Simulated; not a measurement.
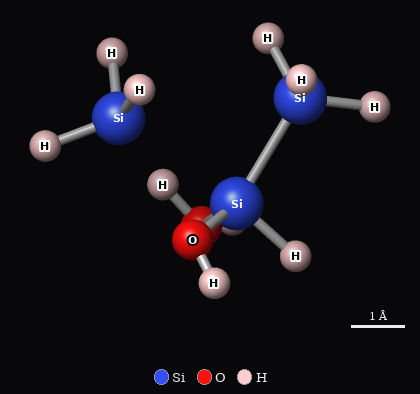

Figure 1. The structure as given in the input (ball-and-stick view, seen at a tilt). Bond lengths as drawn: H–O 0.97 to 1.09 Å, H–Si 1.49 to 1.51 Å, O–Si 1.66 to 1.87 Å and Si–Si 2.35 Å.

Si₃H₁₀O₂: molecular dynamics (part 1 of 5)

- system: Si₃H₁₀O₂
- method: RKS r2SCANh-D4/6-31G*

It belongs to a series of runs on one base structure; here: dynamics from the highest image of the converged band.

The program's output:
```
Engine: dft, x86_64-unknown-linux-gnu
Functional definition: r2SCANh
  parameter a = 0.1
  parameter k0 = 0.174
  parameter k1 = 0.065
  parameter a1 = 4.9479
  exchange = (1 - a)*r2scan_x(k0 = k0, k1 = k1, a1 = a1) + a*exact_x
  correlation = r2scan_c
1134 factors; integrals over basis functions are off by at most 7.1e-4 eV
mean field evaluation 1: about -27876.3611 eV, gradient 5.8e1 eV
mean field evaluation 2: about -27864.7487 eV, gradient 9.7e1 eV
mean field evaluation 4: about -27882.2106 eV, gradient 4.2e0 eV
mean field evaluation 8: about -27882.2430 eV, gradient 3.1e-1 eV
mean field evaluation 16: about -27882.2433 eV, gradient 5.1e-5 eV
mean field -27882.24331892 eV, -1024.6535427069 hartree, gradient 5.1e-5 eV, S^2 0.000000; 0 other end points of the search recorded, 0 dependent functions left out
the calculation of the forces begins
reference -27882.24333113 eV, -1024.6535431556 hartree; 34, 34 occupied and 73, 73 virtual orbitals, 1134 factors
md step     0: t =     0.00 fs  T =   300.0 K  F+E_penalty+E_count = -27882.34949322 eV  E_kin = 0.504114 eV  conserved = -27881.84537922 eV  (26 SCF iters)
these checks for a lower state are left out or cut short: starts, cluster_reference, orbital_swaps, neighbouring_geometries, increment
1134 factors; integrals over basis functions are off by at most 7.1e-4 eV
mean field -27882.23142555 eV, -1024.6531056336 hartree, gradient 8.3e-6 eV, S^2 0.000000; 0 other end points of the search recorded, 0 dependent functions left out
the calculation of the forces begins
reference -27882.23143775 eV, -1024.6531060821 hartree; 34, 34 occupied and 73, 73 virtual orbitals, 1134 factors
md step     1: t =     0.50 fs  T =   293.2 K  F+E_penalty+E_count = -27882.33774222 eV  E_kin = 0.492656 eV  conserved = -27881.84508594 eV  (29 SCF iters)
[... from here on the SCF iterations and repeated set-up lines of each step are left out, up to the last step ...]
md step     2: t =     1.00 fs  T =   275.1 K  F+E_penalty+E_count = -27882.30677308 eV  E_kin = 0.462254 eV  conserved = -27881.84451920 eV  (28 SCF iters)
md step     3: t =     1.50 fs  T =   250.7 K  F+E_penalty+E_count = -27882.26516306 eV  E_kin = 0.421272 eV  conserved = -27881.84389114 eV  (29 SCF iters)
md step     4: t =     2.00 fs  T =   225.7 K  F+E_penalty+E_count = -27882.22259912 eV  E_kin = 0.379208 eV  conserved = -27881.84339130 eV  (29 SCF iters)
md step     5: t =     2.50 fs  T =   204.6 K  F+E_penalty+E_count = -27882.18687025 eV  E_kin = 0.343734 eV  conserved = -27881.84313621 eV  (29 SCF iters)
md step     6: t =     3.00 fs  T =   189.8 K  F+E_penalty+E_count = -27882.16199901 eV  E_kin = 0.318852 eV  conserved = -27881.84314676 eV  (30 SCF iters)
md step     7: t =     3.50 fs  T =   181.2 K  F+E_penalty+E_count = -27882.14786969 eV  E_kin = 0.304510 eV  conserved = -27881.84335947 eV  (28 SCF iters)
md step     8: t =     4.00 fs  T =   177.1 K  F+E_penalty+E_count = -27882.14121514 eV  E_kin = 0.297561 eV  conserved = -27881.84365452 eV  (28 SCF iters)
md step     9: t =     4.50 fs  T =   174.8 K  F+E_penalty+E_count = -27882.13753436 eV  E_kin = 0.293649 eV  conserved = -27881.84388570 eV  (28 SCF iters)
md step    10: t =     5.00 fs  T =   172.3 K  F+E_penalty+E_count = -27882.13340982 eV  E_kin = 0.289487 eV  conserved = -27881.84392321 eV  (29 SCF iters)
md step    11: t =     5.50 fs  T =   169.5 K  F+E_penalty+E_count = -27882.12847560 eV  E_kin = 0.284747 eV  conserved = -27881.84372823 eV  (28 SCF iters)
md step    12: t =     6.00 fs  T =   168.1 K  F+E_penalty+E_count = -27882.12587652 eV  E_kin = 0.282447 eV  conserved = -27881.84342968 eV  (28 SCF iters)
md step    13: t =     6.50 fs  T =   170.7 K  F+E_penalty+E_count = -27882.13018426 eV  E_kin = 0.286889 eV  conserved = -27881.84329507 eV  (29 SCF iters)
md step    14: t =     7.00 fs  T =   178.4 K  F+E_penalty+E_count = -27882.14336548 eV  E_kin = 0.299827 eV  conserved = -27881.84353875 eV  (24 SCF iters)
md step    15: t =     7.50 fs  T =   189.0 K  F+E_penalty+E_count = -27882.16167205 eV  E_kin = 0.317560 eV  conserved = -27881.84411172 eV  (30 SCF iters)
md step    16: t =     8.00 fs  T =   197.4 K  F+E_penalty+E_count = -27882.17639864 eV  E_kin = 0.331679 eV  conserved = -27881.84471941 eV  (29 SCF iters)
md step    17: t =     8.50 fs  T =   198.3 K  F+E_penalty+E_count = -27882.17827628 eV  E_kin = 0.333231 eV  conserved = -27881.84504534 eV  (28 SCF iters)
md step    18: t =     9.00 fs  T =   188.9 K  F+E_penalty+E_count = -27882.16229779 eV  E_kin = 0.317356 eV  conserved = -27881.84494207 eV  (27 SCF iters)
md step    19: t =     9.50 fs  T =   170.0 K  F+E_penalty+E_count = -27882.13008465 eV  E_kin = 0.285625 eV  conserved = -27881.84446015 eV  (29 SCF iters)
md step    20: t =    10.00 fs  T =   146.1 K  F+E_penalty+E_count = -27882.08920972 eV  E_kin = 0.245434 eV  conserved = -27881.84377578 eV  (29 SCF iters)
md step    21: t =    10.50 fs  T =   123.4 K  F+E_penalty+E_count = -27882.05047468 eV  E_kin = 0.207366 eV  conserved = -27881.84310917 eV  (29 SCF iters)
md step    22: t =    11.00 fs  T =   108.2 K  F+E_penalty+E_count = -27882.02440974 eV  E_kin = 0.181745 eV  conserved = -27881.84266463 eV  (24 SCF iters)
md step    23: t =    11.50 fs  T =   104.4 K  F+E_penalty+E_count = -27882.01804259 eV  E_kin = 0.175470 eV  conserved = -27881.84257251 eV  (25 SCF iters)
md step    24: t =    12.00 fs  T =   113.1 K  F+E_penalty+E_count = -27882.03284885 eV  E_kin = 0.189998 eV  conserved = -27881.84285079 eV  (24 SCF iters)
md step    25: t =    12.50 fs  T =   131.6 K  F+E_penalty+E_count = -27882.06449822 eV  E_kin = 0.221101 eV  conserved = -27881.84339689 eV  (28 SCF iters)
md step    26: t =    13.00 fs  T =   155.0 K  F+E_penalty+E_count = -27882.10449698 eV  E_kin = 0.260480 eV  conserved = -27881.84401693 eV  (29 SCF iters)
md step    27: t =    13.50 fs  T =   177.8 K  F+E_penalty+E_count = -27882.14324564 eV  E_kin = 0.298760 eV  conserved = -27881.84448534 eV  (28 SCF iters)
md step    28: t =    14.00 fs  T =   195.7 K  F+E_penalty+E_count = -27882.17353797 eV  E_kin = 0.328906 eV  conserved = -27881.84463226 eV  (29 SCF iters)
md step    29: t =    14.50 fs  T =   207.5 K  F+E_penalty+E_count = -27882.19310019 eV  E_kin = 0.348654 eV  conserved = -27881.84444607 eV  (28 SCF iters)
md step    30: t =    15.00 fs  T =   214.6 K  F+E_penalty+E_count = -27882.20465298 eV  E_kin = 0.360536 eV  conserved = -27881.84411696 eV  (28 SCF iters)
md step    31: t =    15.50 fs  T =   219.6 K  F+E_penalty+E_count = -27882.21298246 eV  E_kin = 0.369056 eV  conserved = -27881.84392661 eV  (28 SCF iters)
md step    32: t =    16.00 fs  T =   224.2 K  F+E_penalty+E_count = -27882.22075769 eV  E_kin = 0.376735 eV  conserved = -27881.84402281 eV  (28 SCF iters)
md step    33: t =    16.50 fs  T =   227.4 K  F+E_penalty+E_count = -27882.22636600 eV  E_kin = 0.382070 eV  conserved = -27881.84429558 eV  (30 SCF iters)
md step    34: t =    17.00 fs  T =   226.7 K  F+E_penalty+E_count = -27882.22551086 eV  E_kin = 0.381014 eV  conserved = -27881.84449659 eV  (30 SCF iters)
md step    35: t =    17.50 fs  T =   220.5 K  F+E_penalty+E_count = -27882.21491348 eV  E_kin = 0.370466 eV  conserved = -27881.84444772 eV  (30 SCF iters)
md step    36: t =    18.00 fs  T =   208.8 K  F+E_penalty+E_count = -27882.19507908 eV  E_kin = 0.350942 eV  conserved = -27881.84413751 eV  (29 SCF iters)
md step    37: t =    18.50 fs  T =   194.6 K  F+E_penalty+E_count = -27882.17061072 eV  E_kin = 0.326934 eV  conserved = -27881.84367682 eV  (30 SCF iters)
md step    38: t =    19.00 fs  T =   181.7 K  F+E_penalty+E_count = -27882.14856691 eV  E_kin = 0.305346 eV  conserved = -27881.84322084 eV  (28 SCF iters)
md step    39: t =    19.50 fs  T =   174.4 K  F+E_penalty+E_count = -27882.13602860 eV  E_kin = 0.293114 eV  conserved = -27881.84291492 eV  (30 SCF iters)
md step    40: t =    20.00 fs  T =   175.5 K  F+E_penalty+E_count = -27882.13777072 eV  E_kin = 0.294909 eV  conserved = -27881.84286186 eV  (29 SCF iters)
md step    41: t =    20.50 fs  T =   185.4 K  F+E_penalty+E_count = -27882.15461224 eV  E_kin = 0.311516 eV  conserved = -27881.84309653 eV  (29 SCF iters)
md step    42: t =    21.00 fs  T =   201.9 K  F+E_penalty+E_count = -27882.18287738 eV  E_kin = 0.339308 eV  conserved = -27881.84356965 eV  (30 SCF iters)
md step    43: t =    21.50 fs  T =   220.8 K  F+E_penalty+E_count = -27882.21520756 eV  E_kin = 0.371054 eV  conserved = -27881.84415367 eV  (29 SCF iters)
md step    44: t =    22.00 fs  T =   236.8 K  F+E_penalty+E_count = -27882.24261311 eV  E_kin = 0.397941 eV  conserved = -27881.84467193 eV  (28 SCF iters)
md step    45: t =    22.50 fs  T =   245.4 K  F+E_penalty+E_count = -27882.25728293 eV  E_kin = 0.412335 eV  conserved = -27881.84494819 eV  (29 SCF iters)
md step    46: t =    23.00 fs  T =   244.3 K  F+E_penalty+E_count = -27882.25532993 eV  E_kin = 0.410455 eV  conserved = -27881.84487491 eV  (29 SCF iters)
md step    47: t =    23.50 fs  T =   234.4 K  F+E_penalty+E_count = -27882.23833807 eV  E_kin = 0.393843 eV  conserved = -27881.84449553 eV  (28 SCF iters)
md step    48: t =    24.00 fs  T =   219.3 K  F+E_penalty+E_count = -27882.21256690 eV  E_kin = 0.368552 eV  conserved = -27881.84401534 eV  (30 SCF iters)
md step    49: t =    24.50 fs  T =   203.6 K  F+E_penalty+E_count = -27882.18575948 eV  E_kin = 0.342079 eV  conserved = -27881.84367998 eV  (28 SCF iters)
md step    50: t =    25.00 fs  T =   190.3 K  F+E_penalty+E_count = -27882.16341930 eV  E_kin = 0.319825 eV  conserved = -27881.84359405 eV  (28 SCF iters)
md step    51: t =    25.50 fs  T =   180.6 K  F+E_penalty+E_count = -27882.14717890 eV  E_kin = 0.303511 eV  conserved = -27881.84366832 eV  (29 SCF iters)
md step    52: t =    26.00 fs  T =   174.0 K  F+E_penalty+E_count = -27882.13604495 eV  E_kin = 0.292305 eV  conserved = -27881.84374026 eV  (29 SCF iters)
md step    53: t =    26.50 fs  T =   169.7 K  F+E_penalty+E_count = -27882.12882695 eV  E_kin = 0.285109 eV  conserved = -27881.84371805 eV  (27 SCF iters)
md step    54: t =    27.00 fs  T =   167.9 K  F+E_penalty+E_count = -27882.12566212 eV  E_kin = 0.282054 eV  conserved = -27881.84360763 eV  (28 SCF iters)
md step    55: t =    27.50 fs  T =   169.4 K  F+E_penalty+E_count = -27882.12806525 eV  E_kin = 0.284598 eV  conserved = -27881.84346760 eV  (30 SCF iters)
md step    56: t =    28.00 fs  T =   175.4 K  F+E_penalty+E_count = -27882.13809055 eV  E_kin = 0.294725 eV  conserved = -27881.84336518 eV  (30 SCF iters)
md step    57: t =    28.50 fs  T =   186.8 K  F+E_penalty+E_count = -27882.15725400 eV  E_kin = 0.313890 eV  conserved = -27881.84336351 eV  (29 SCF iters)
md step    58: t =    29.00 fs  T =   203.5 K  F+E_penalty+E_count = -27882.18549884 eV  E_kin = 0.341991 eV  conserved = -27881.84350833 eV  (27 SCF iters)
md step    59: t =    29.50 fs  T =   224.1 K  F+E_penalty+E_count = -27882.22043648 eV  E_kin = 0.376628 eV  conserved = -27881.84380863 eV  (30 SCF iters)
md step    60: t =    30.00 fs  T =   245.8 K  F+E_penalty+E_count = -27882.25722226 eV  E_kin = 0.413010 eV  conserved = -27881.84421275 eV  (30 SCF iters)
md step    61: t =    30.50 fs  T =   264.7 K  F+E_penalty+E_count = -27882.28940767 eV  E_kin = 0.444800 eV  conserved = -27881.84460770 eV  (31 SCF iters)
md step    62: t =    31.00 fs  T =   277.3 K  F+E_penalty+E_count = -27882.31074977 eV  E_kin = 0.465900 eV  conserved = -27881.84484929 eV  (30 SCF iters)
md step    63: t =    31.50 fs  T =   281.3 K  F+E_penalty+E_count = -27882.31749860 eV  E_kin = 0.472688 eV  conserved = -27881.84481073 eV  (28 SCF iters)
md step    64: t =    32.00 fs  T =   277.3 K  F+E_penalty+E_count = -27882.31035358 eV  E_kin = 0.465903 eV  conserved = -27881.84445106 eV  (30 SCF iters)
md step    65: t =    32.50 fs  T =   268.5 K  F+E_penalty+E_count = -27882.29501364 eV  E_kin = 0.451135 eV  conserved = -27881.84387888 eV  (30 SCF iters)
md step    66: t =    33.00 fs  T =   260.1 K  F+E_penalty+E_count = -27882.28039753 eV  E_kin = 0.437054 eV  conserved = -27881.84334399 eV  (30 SCF iters)
md step    67: t =    33.50 fs  T =   256.9 K  F+E_penalty+E_count = -27882.27482055 eV  E_kin = 0.431729 eV  conserved = -27881.84309149 eV  (29 SCF iters)
md step    68: t =    34.00 fs  T =   261.3 K  F+E_penalty+E_count = -27882.28230535 eV  E_kin = 0.439122 eV  conserved = -27881.84318291 eV  (30 SCF iters)
md step    69: t =    34.50 fs  T =   272.6 K  F+E_penalty+E_count = -27882.30159651 eV  E_kin = 0.458122 eV  conserved = -27881.84347498 eV  (29 SCF iters)
md step    70: t =    35.00 fs  T =   288.3 K  F+E_penalty+E_count = -27882.32821437 eV  E_kin = 0.484443 eV  conserved = -27881.84377110 eV  (29 SCF iters)
md step    71: t =    35.50 fs  T =   305.6 K  F+E_penalty+E_count = -27882.35741396 eV  E_kin = 0.513451 eV  conserved = -27881.84396263 eV  (29 SCF iters)
md step    72: t =    36.00 fs  T =   322.5 K  F+E_penalty+E_count = -27882.38599457 eV  E_kin = 0.541963 eV  conserved = -27881.84403152 eV  (29 SCF iters)
md step    73: t =    36.50 fs  T =   338.5 K  F+E_penalty+E_count = -27882.41273162 eV  E_kin = 0.568734 eV  conserved = -27881.84399735 eV  (28 SCF iters)
md step    74: t =    37.00 fs  T =   353.6 K  F+E_penalty+E_count = -27882.43810761 eV  E_kin = 0.594206 eV  conserved = -27881.84390199 eV  (29 SCF iters)
md step    75: t =    37.50 fs  T =   368.8 K  F+E_penalty+E_count = -27882.46359665 eV  E_kin = 0.619772 eV  conserved = -27881.84382470 eV  (30 SCF iters)
md step    76: t =    38.00 fs  T =   384.7 K  F+E_penalty+E_count = -27882.49038293 eV  E_kin = 0.646518 eV  conserved = -27881.84386494 eV  (28 SCF iters)
md step    77: t =    38.50 fs  T =   401.0 K  F+E_penalty+E_count = -27882.51784139 eV  E_kin = 0.673761 eV  conserved = -27881.84407997 eV  (26 SCF iters)
md step    78: t =    39.00 fs  T =   415.6 K  F+E_penalty+E_count = -27882.54272093 eV  E_kin = 0.698296 eV  conserved = -27881.84442481 eV  (28 SCF iters)
md step    79: t =    39.50 fs  T =   425.6 K  F+E_penalty+E_count = -27882.55987057 eV  E_kin = 0.715114 eV  conserved = -27881.84475616 eV  (29 SCF iters)
md step    80: t =    40.00 fs  T =   428.2 K  F+E_penalty+E_count = -27882.56447929 eV  E_kin = 0.719592 eV  conserved = -27881.84488768 eV  (27 SCF iters)
md step    81: t =    40.50 fs  T =   422.7 K  F+E_penalty+E_count = -27882.55494762 eV  E_kin = 0.710271 eV  conserved = -27881.84467679 eV  (27 SCF iters)
md step    82: t =    41.00 fs  T =   411.1 K  F+E_penalty+E_count = -27882.53500867 eV  E_kin = 0.690888 eV  conserved = -27881.84412065 eV  (27 SCF iters)
md step    83: t =    41.50 fs  T =   398.8 K  F+E_penalty+E_count = -27882.51362414 eV  E_kin = 0.670207 eV  conserved = -27881.84341741 eV  (27 SCF iters)
md step    84: t =    42.00 fs  T =   392.1 K  F+E_penalty+E_count = -27882.50183327 eV  E_kin = 0.658931 eV  conserved = -27881.84290179 eV  (27 SCF iters)
md step    85: t =    42.50 fs  T =   395.7 K  F+E_penalty+E_count = -27882.50767118 eV  E_kin = 0.664842 eV  conserved = -27881.84282882 eV  (27 SCF iters)
md step    86: t =    43.00 fs  T =   410.1 K  F+E_penalty+E_count = -27882.53236569 eV  E_kin = 0.689183 eV  conserved = -27881.84318274 eV  (27 SCF iters)
md step    87: t =    43.50 fs  T =   432.5 K  F+E_penalty+E_count = -27882.57050749 eV  E_kin = 0.726781 eV  conserved = -27881.84372638 eV  (29 SCF iters)
md step    88: t =    44.00 fs  T =   457.8 K  F+E_penalty+E_count = -27882.61353916 eV  E_kin = 0.769326 eV  conserved = -27881.84421340 eV  (28 SCF iters)
md step    89: t =    44.50 fs  T =   481.5 K  F+E_penalty+E_count = -27882.65355615 eV  E_kin = 0.809036 eV  conserved = -27881.84451983 eV  (28 SCF iters, 3 dispersion substeps)
md step    90: t =    45.00 fs  T =   500.4 K  F+E_penalty+E_count = -27882.68541019 eV  E_kin = 0.840792 eV  conserved = -27881.84461783 eV  (28 SCF iters, 3 dispersion substeps)
md step    91: t =    45.50 fs  T =   513.4 K  F+E_penalty+E_count = -27882.70728404 eV  E_kin = 0.862765 eV  conserved = -27881.84451924 eV  (28 SCF iters, 3 dispersion substeps)
md step    92: t =    46.00 fs  T =   521.4 K  F+E_penalty+E_count = -27882.72050516 eV  E_kin = 0.876231 eV  conserved = -27881.84427425 eV  (28 SCF iters, 3 dispersion substeps)
md step    93: t =    46.50 fs  T =   526.5 K  F+E_penalty+E_count = -27882.72867666 eV  E_kin = 0.884681 eV  conserved = -27881.84399538 eV  (28 SCF iters, 3 dispersion substeps)
md step    94: t =    47.00 fs  T =   530.9 K  F+E_penalty+E_count = -27882.73590379 eV  E_kin = 0.892076 eV  conserved = -27881.84382730 eV  (28 SCF iters, 3 dispersion substeps)
md step    95: t =    47.50 fs  T =   536.1 K  F+E_penalty+E_count = -27882.74462571 eV  E_kin = 0.900768 eV  conserved = -27881.84385727 eV  (28 SCF iters, 3 dispersion substeps)
md step    96: t =    48.00 fs  T =   541.7 K  F+E_penalty+E_count = -27882.75434702 eV  E_kin = 0.910299 eV  conserved = -27881.84404789 eV  (26 SCF iters, 3 dispersion substeps)
md step    97: t =    48.50 fs  T =   546.3 K  F+E_penalty+E_count = -27882.76225072 eV  E_kin = 0.918003 eV  conserved = -27881.84424818 eV  (28 SCF iters)
md step    98: t =    49.00 fs  T =   548.2 K  F+E_penalty+E_count = -27882.76550413 eV  E_kin = 0.921227 eV  conserved = -27881.84427699 eV  (27 SCF iters)
md step    99: t =    49.50 fs  T =   547.5 K  F+E_penalty+E_count = -27882.76399217 eV  E_kin = 0.919961 eV  conserved = -27881.84403120 eV  (27 SCF iters)
md step   100: t =    50.00 fs  T =   546.4 K  F+E_penalty+E_count = -27882.76178315 eV  E_kin = 0.918203 eV  conserved = -27881.84358034 eV  (27 SCF iters)
md step   101: t =    50.50 fs  T =   549.1 K  F+E_penalty+E_count = -27882.76594503 eV  E_kin = 0.922772 eV  conserved = -27881.84317336 eV  (28 SCF iters)
md step   102: t =    51.00 fs  T =   559.2 K  F+E_penalty+E_count = -27882.78274058 eV  E_kin = 0.939652 eV  conserved = -27881.84308862 eV  (29 SCF iters)
md step   103: t =    51.50 fs  T =   577.3 K  F+E_penalty+E_count = -27882.81348757 eV  E_kin = 0.970075 eV  conserved = -27881.84341238 eV  (28 SCF iters)
md step   104: t =    52.00 fs  T =   600.6 K  F+E_penalty+E_count = -27882.85327591 eV  E_kin = 1.009303 eV  conserved = -27881.84397278 eV  (28 SCF iters)
md step   105: t =    52.50 fs  T =   624.2 K  F+E_penalty+E_count = -27882.89347178 eV  E_kin = 1.048968 eV  conserved = -27881.84450417 eV  (28 SCF iters, 3 dispersion substeps)
md step   106: t =    53.00 fs  T =   643.2 K  F+E_penalty+E_count = -27882.92570785 eV  E_kin = 1.080871 eV  conserved = -27881.84483734 eV  (28 SCF iters, 3 dispersion substeps)
md step   107: t =    53.50 fs  T =   654.4 K  F+E_penalty+E_count = -27882.94461133 eV  E_kin = 1.099679 eV  conserved = -27881.84493249 eV  (29 SCF iters, 3 dispersion substeps)
md step   108: t =    54.00 fs  T =   656.9 K  F+E_penalty+E_count = -27882.94863116 eV  E_kin = 1.103825 eV  conserved = -27881.84480573 eV  (28 SCF iters, 3 dispersion substeps)
md step   109: t =    54.50 fs  T =   651.8 K  F+E_penalty+E_count = -27882.93984985 eV  E_kin = 1.095353 eV  conserved = -27881.84449690 eV  (28 SCF iters, 3 dispersion substeps)
md step   110: t =    55.00 fs  T =   642.2 K  F+E_penalty+E_count = -27882.92326536 eV  E_kin = 1.079165 eV  conserved = -27881.84409990 eV  (28 SCF iters, 3 dispersion substeps)
md step   111: t =    55.50 fs  T =   631.7 K  F+E_penalty+E_count = -27882.90520925 eV  E_kin = 1.061434 eV  conserved = -27881.84377521 eV  (28 SCF iters, 3 dispersion substeps)
md step   112: t =    56.00 fs  T =   623.2 K  F+E_penalty+E_count = -27882.89086039 eV  E_kin = 1.047189 eV  conserved = -27881.84367119 eV  (28 SCF iters, 3 dispersion substeps)
md step   113: t =    56.50 fs  T =   617.8 K  F+E_penalty+E_count = -27882.88200805 eV  E_kin = 1.038191 eV  conserved = -27881.84381740 eV  (28 SCF iters, 3 dispersion substeps)
md step   114: t =    57.00 fs  T =   614.5 K  F+E_penalty+E_count = -27882.87662955 eV  E_kin = 1.032539 eV  conserved = -27881.84409066 eV  (27 SCF iters, 3 dispersion substeps)
md step   115: t =    57.50 fs  T =   610.9 K  F+E_penalty+E_count = -27882.87076226 eV  E_kin = 1.026471 eV  conserved = -27881.84429089 eV  (26 SCF iters, 3 dispersion substeps)
md step   116: t =    58.00 fs  T =   605.4 K  F+E_penalty+E_count = -27882.86155138 eV  E_kin = 1.017295 eV  conserved = -27881.84425682 eV  (27 SCF iters, 3 dispersion substeps)
md step   117: t =    58.50 fs  T =   598.5 K  F+E_penalty+E_count = -27882.84968096 eV  E_kin = 1.005713 eV  conserved = -27881.84396771 eV  (27 SCF iters, 3 dispersion substeps)
md step   118: t =    59.00 fs  T =   592.8 K  F+E_penalty+E_count = -27882.83965724 eV  E_kin = 0.996079 eV  conserved = -27881.84357844 eV  (27 SCF iters, 3 dispersion substeps)
md step   119: t =    59.50 fs  T =   591.5 K  F+E_penalty+E_count = -27882.83736732 eV  E_kin = 0.994006 eV  conserved = -27881.84336121 eV  (27 SCF iters, 3 dispersion substeps)
md step   120: t =    60.00 fs  T =   596.6 K  F+E_penalty+E_count = -27882.84596584 eV  E_kin = 1.002451 eV  conserved = -27881.84351476 eV  (27 SCF iters, 3 dispersion substeps)
```

The r2SCANh-D4/6-31G* dynamics run behind this (15 atoms in its input) took 5.7 min of wall time on 4 threads of Intel Xeon 6975P-C (Granite Rapids), with a peak memory of 0.33 GiB. Launch command: `dft run input.yaml --threads 4 --pin off --max-ram 5120MiB --backend cpu --events-out ev --progress --plain --runs-dir out`. The host was shared with other jobs. The program was a development build.
